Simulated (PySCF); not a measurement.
## Electronic structure of C$_{4}$H$_{7}$NOSi in real space

The calculation's input:

```
{"job": {"kind": "uv", "xc": "CAM-B3LYP", "basis": "def2-SVPD", "nstates": 8, "ntriplets": 3}, "charge": 0, "multiplicity": 1}
C      2.115859     0.062594    -0.024425
Si     0.497470    -0.902137    -0.101996
O     -0.398198    -0.677137    -1.477670
C     -1.537828    -0.072484    -0.864081
C     -1.092282    -0.042944     0.604783
C     -0.927631     1.264095     1.131457
N     -0.756373     2.325816     1.528117
H      1.946769     1.135435    -0.077930
H      2.645847    -0.146359     0.898254
H      2.764453    -0.217080    -0.848645
H      0.569435    -2.312382     0.275751
H     -2.416943    -0.693778    -1.037948
H     -1.698020     0.916988    -1.295677
H     -1.713236    -0.641098     1.267844
```

Launched as:

```sh
OMP_NUM_THREADS=1 python probes_run.py task.json out
```

Geometry: GFN2-xTB.

The calculation used PySCF 2.14.0, CAM-B3LYP/def2-SVPD, SCF density, gas phase.

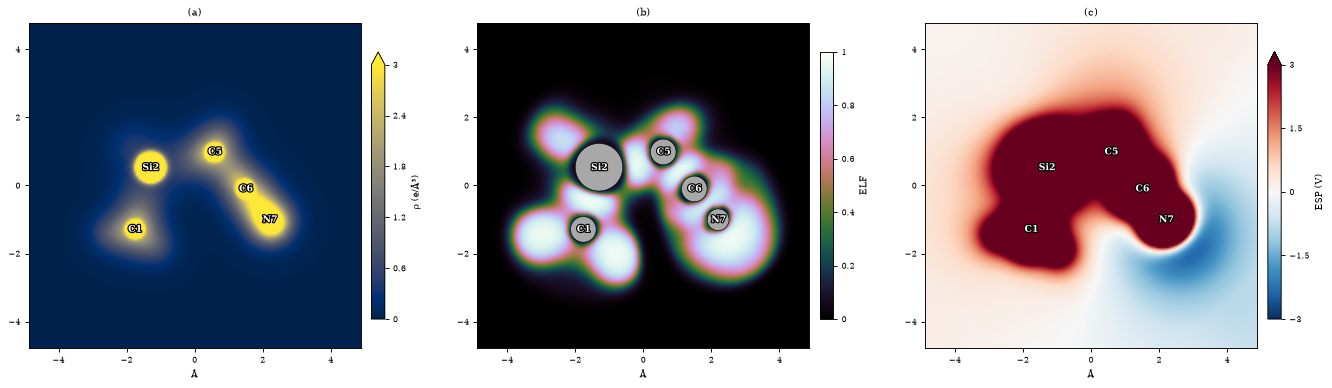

Figure 1. (a) electron density; (b) ELF; (c) electrostatic potential on the plane of atoms Si2, C5 and C6. Grey discs cover the atomic cores in the ELF map.

> What does the map show?

Atoms in the plane: C, Si and N.
C–N (1.15 Å): ρ is about 3.6 e/Å³ halfway; the ELF peaks at about 0.90 between the atoms (a multiple bond).
C–C (1.42 Å): the density is about 1.9 e/Å³ at the midpoint; the ELF peaks at about 0.95 between the atoms: localised, covalent bonding.
C–Si (1.89 Å): ρ at the midpoint is about 0.97 e/Å³; the ELF peaks at about 0.95 between the atoms, as expected for localised, covalent bonding.
The ELF also peaks beside N7, away from the bonds: lone-pair regions.
In this plane, outside the dense part of the molecule, the potential is most negative (−2.3 V) near N7.

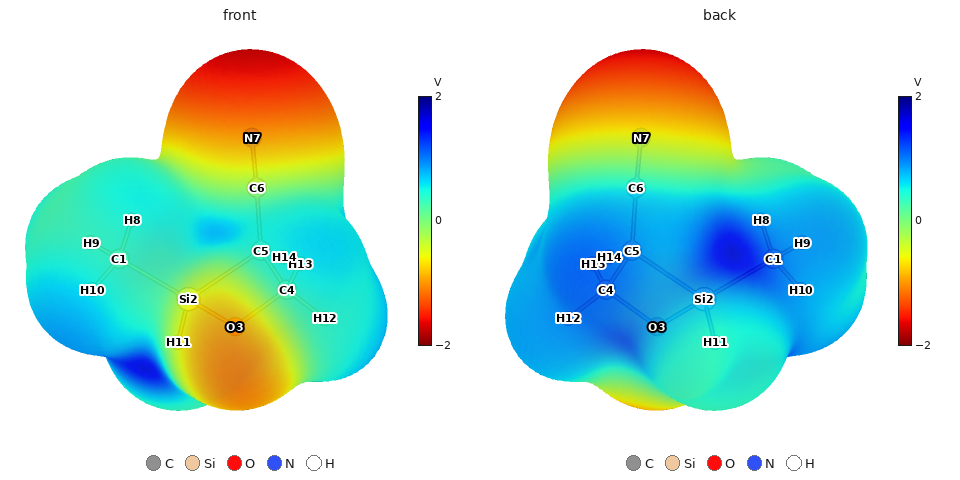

Figure 2. The molecular electrostatic potential painted on the density surface at 0.001 e/bohr³, seen from the front and from behind; red is negative and blue positive.

> Describe the electrostatic potential map.

The most negative region (about −1.7 V, or −39 kcal/mol for a unit charge) lies over N7, the most positive (about +1.6 V, or +37 kcal/mol for a unit charge) over Si2. N7 is a likely acceptor of a hydrogen bond.

Time and hardware: a run of the TDDFT CAM-B3LYP/def2-SVPD calculation behind this (14 atoms in its input) took 71 s of wall time on one thread of Intel Xeon Platinum 8259CL, with a peak memory of 0.92 GiB. The host was shared, so the time is rough.
